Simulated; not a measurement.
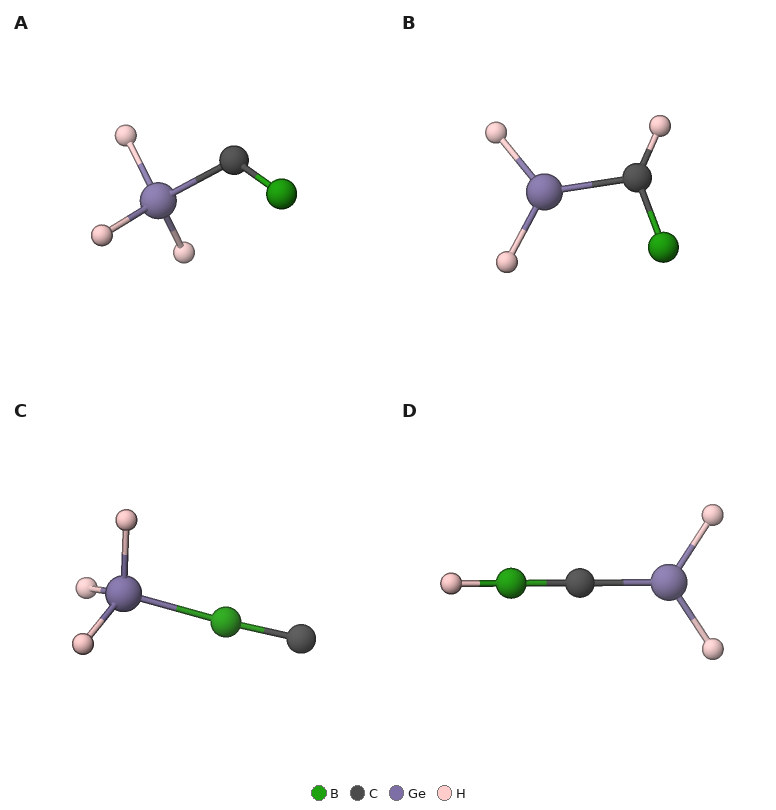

4 stationary structures of one formula. Geometries: PBE0-D4/def2-TZVP. Electronic energies: PBE-D4/def2-TZVPP, without zero-point energy. No frequency run is at hand to confirm each as a minimum.

Which is lowest in energy, and by how much?

D is lowest; B lies 127.3 kJ/mol above it (Cs), A lies 343.0 kJ/mol above it (Cs), C lies 405.4 kJ/mol above it.

Cost: 4 timed runs behind this (PBE-D4/def2-TZVPP; inputs of 6 atoms) took 1.4 to 9.5 s of wall time each, on 2 threads of Arm Neoverse V1. The hosts were shared, so the times are rough. The program was a development build.
